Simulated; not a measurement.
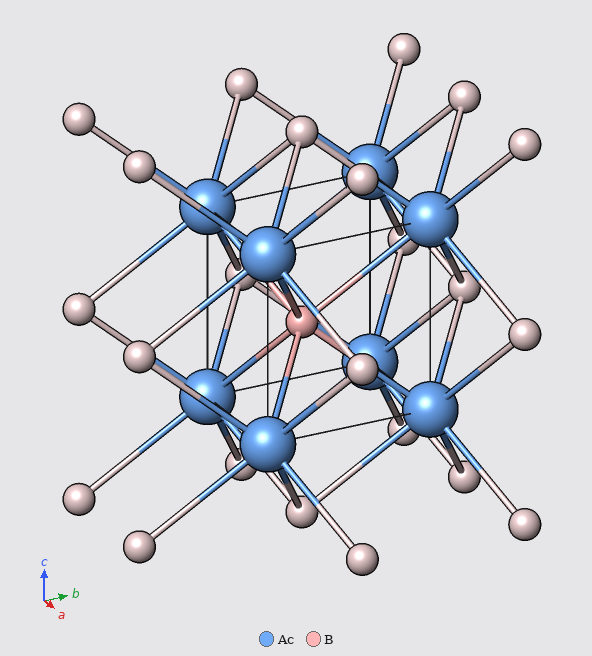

We look at a ball-and-stick model of the crystal slightly off an axis. Lines trace the edges of the conventional unit cell. Every bond is drawn to its end, so some atoms lie outside the box, in fainter colours.

AcB, tungsten carbide (WC) type, space group P-6m2 (No. 187), a = 4.095 Å, b = 4.095 Å, c = 3.455 Å, α = 90.00°, β = 90.00°, γ = 120.00°. Origin of the cell: a structure type filled with these elements by a generator (whether the compound takes this form wasn't checked). Earlier steps of the study may have refined or changed the cell and positions. It went into a calculation with the program.

This one geometry was computed with an electronic-structure code (DFT, plane waves, PAW) at five levels of theory: PBE, PBEsol, r2SCAN, PBE with spin-orbit coupling and LDA.

Which level gives the highest pressure at this volume, and what does that say about its equilibrium volume?

Answer. Highest: PBE (0.0 GPa) and r2SCAN (0.5 GPa), which points to the largest equilibrium volume. Lowest, with the smallest volume: LDA (-3.7 GPa). Levels within 0.5 GPa of each other can't be told apart.

How does the band gap change with the level of theory?

Answer. All levels give a metal.

Collect the results in a table.

Answer.
| level | cutoff (eV) | k-mesh of the run's cell | gap (eV) | pressure (GPa) |
| --- | --- | --- | --- | --- |
| PBE | 600 | 10×10×10 | metal | 0.0 |
| PBEsol | 600 | 10×10×10 | metal | -2.4 |
| r2SCAN | 600 | 10×10×10 | metal | 0.5 |
| PBE with spin-orbit coupling | 600 | 10×10×10 | metal | -0.5 |
| LDA | 600 | 10×10×10 | metal | -3.7 |

Gaps are taken on the k-mesh or band path of each run.

Wall times with 2 atoms in the input: LDA single point, 8.1 s; PBEsol single point, 8.7 s; r2SCAN single point, 15 s; PBE single point, 37 s; PBE single point with spin-orbit coupling, 38 s. They ran on 2 threads (processor not recorded). Launch command: `dft run input.yaml --threads 2 --pin off --max-ram 3072MiB --backend cpu --events-out ev --progress --plain --runs-dir out`. The times give a sense of scale, and aren't a controlled comparison. The program was a development build.
